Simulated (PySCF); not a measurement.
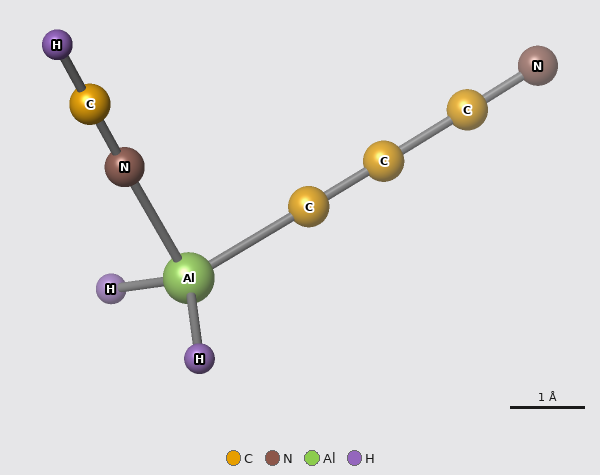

The input geometry (ball-and-stick view, seen at a tilt). Sticks mark near contacts.

**Core-level calculation of C4H3AlN2**

- system: C4H3AlN2, SMILES C#[N+][AlH2-][C]#CC#N
- method: delta-SCF UKS SCAN, pcX-2 on the ionised atom, pcseg-1 elsewhere, non-relativistic (PySCF 2.14.0)

It belongs to a series of runs on one base structure; here: no relativity. Figures and captions count atoms from 1; the log counts them from 0 in places.

Input:
```
{"job": {"kind": "xps", "x2c": false}, "charge": 0, "multiplicity": 1}
C     -1.124328     2.533519    -0.235373
N     -1.254176     1.421512     0.014141
Al    -1.455072    -0.570734     0.460308
C      0.458787    -0.985640     0.454640
C      1.659891    -1.236645     0.447141
C      3.007104    -1.509259     0.436550
N      4.149524    -1.731349     0.425183
H     -0.997370     3.582319    -0.470930
H     -2.263404    -1.058782    -0.818309
H     -2.131622    -0.465390     1.894693
```

The first line tells a small driver script what to run in PySCF; the rest is the geometry in Å.

Command:
```bash
OMP_NUM_THREADS=1 python <driver script> task.json out
```

The program's output:
```
ground state, core basis on atom 0 (C), 148 functions
  cycle   1  E = -505.80270790  |g| = 5.22e-01
  cycle   2  E = -505.52245476  |g| = 1.21e+00
  cycle   3  E = -505.86145846  |g| = 2.46e-01
  cycle   4  E = -505.87624133  |g| = 7.13e-02
  cycle   5  E = -505.87662702  |g| = 5.88e-02
  cycle   6  E = -505.87746952  |g| = 1.73e-02
  cycle   7  E = -505.87755923  |g| = 3.36e-03
  cycle   8  E = -505.87755570  |g| = 3.99e-03
  cycle   9  E = -505.87756131  |g| = 5.18e-04
  cycle  10  E = -505.87756118  |g| = 6.78e-05
  E(ground) = -505.92114437 Eh
hole in C 1s of atom 0
[... 163 cycles left out ...]
  cycle   7  E = -491.01928524  |g| = 1.14e-01
  cycle   8  E = -491.02576300  |g| = 4.60e-02
  cycle   9  E = -491.02674194  |g| = 2.74e-02
  cycle  10  E = -491.02722601  |g| = 6.69e-03
  cycle  11  E = -491.02735061  |g| = 4.75e-03
  cycle  12  E = -491.02745673  |g| = 3.35e-03
  cycle  13  E = -491.02748739  |g| = 2.04e-03
  cycle  14  E = -491.02749837  |g| = 1.13e-03
  cycle  15  E = -491.02750207  |g| = 6.88e-04
  cycle  16  E = -491.02750398  |g| = 3.61e-04
  E(ion) = -491.06837278 Eh   <S^2> = 0.8514   hole on atom = 1.000   binding energy = 404.345 eV
```

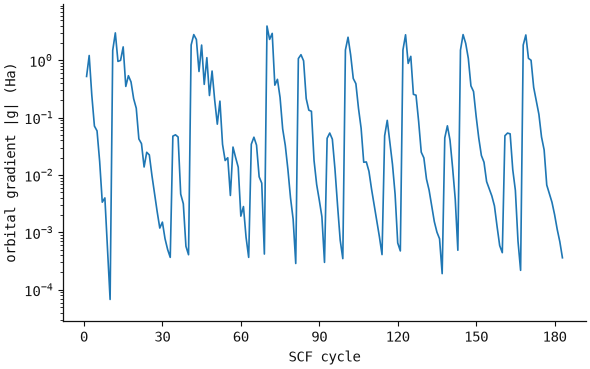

Convergence of the self-consistent field: orbital gradient |g| against the SCF cycle. All cycles printed in the log are drawn one after another.

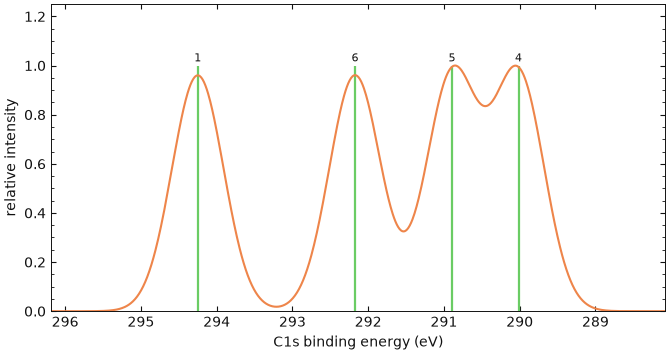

C1s binding energies by ΔSCF of the atoms computed, labelled by atom number, with a Gaussian envelope of 0.8 eV full width. They run from 290.02 eV (atom 4) to 294.25 eV (atom 1).

Key numbers:

```json
{"quantity": "outcome", "value": "converged"}
{"quantity": "hardware", "value": "1 CPU thread, shared host"}
{"quantity": "wall time", "value": "55 s"}
{"quantity": "peak memory", "value": "0.61 GiB"}
```

The core-hole state is spin-contaminated.

Hardware used: one thread of Arm Neoverse V1. The machine was shared with other jobs.
